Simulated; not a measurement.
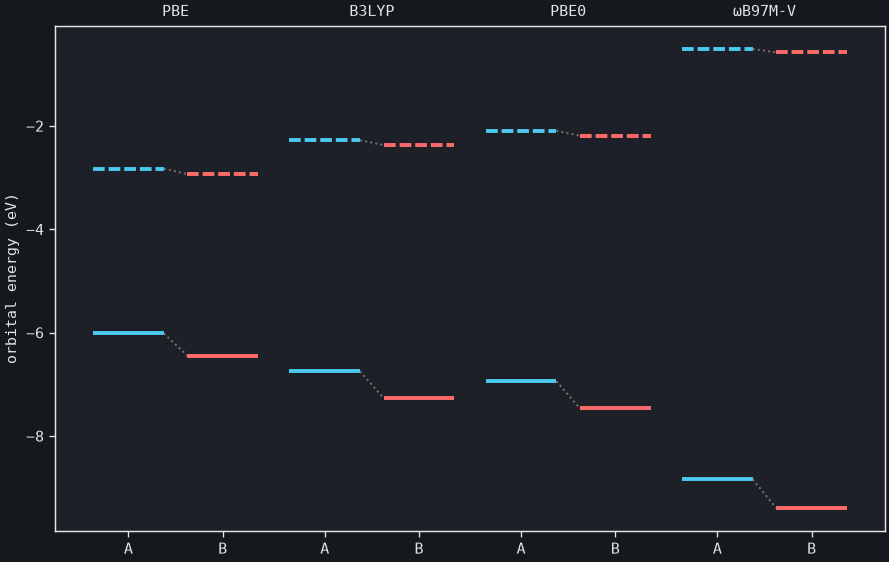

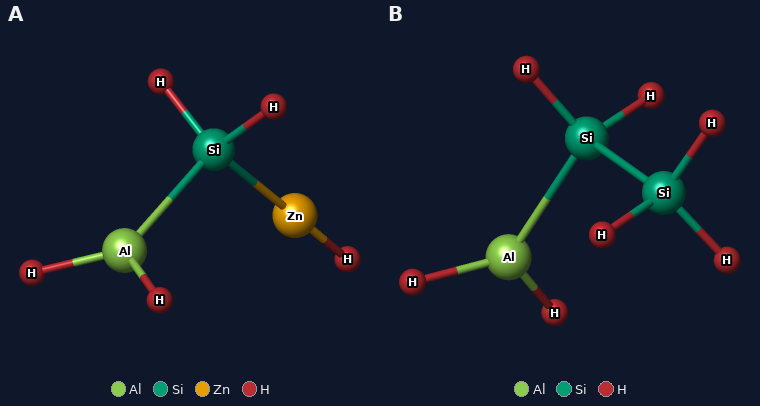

One change: A, ZnAlSiH₅ (SMILES [AlH2][SiH2][ZnH]), becomes B, AlSi₂H₇ (SMILES [AlH2][SiH2][SiH3]). ZnH on Si is replaced by SiH₃. HOMO (solid) and LUMO (dashed) computed in def2-TZVPP at PBE0-D4/def2-TZVP geometries, both minima by their frequencies, gas phase.

> What does the change do to HOMO and LUMO?

PBE: the HOMO falls by 0.43 eV, the LUMO falls by 0.11 eV, and the separation goes from 3.19 to 3.51 eV. B3LYP: the HOMO falls by 0.52 eV, the LUMO falls by 0.09 eV, and the separation goes from 4.47 to 4.90 eV. PBE0: the HOMO falls by 0.52 eV, the LUMO falls by 0.10 eV, and the separation goes from 4.85 to 5.27 eV. ωB97M-V: the HOMO falls by 0.56 eV, the LUMO falls by 0.07 eV, and the separation goes from 8.33 to 8.82 eV.

> Do the functionals agree on the effect?

They agree on the direction for both levels; the HOMO shift lies between −0.56 and −0.43 eV and the LUMO shift between −0.11 and −0.07 eV, while the separations themselves differ by up to 5.3 eV between functionals.
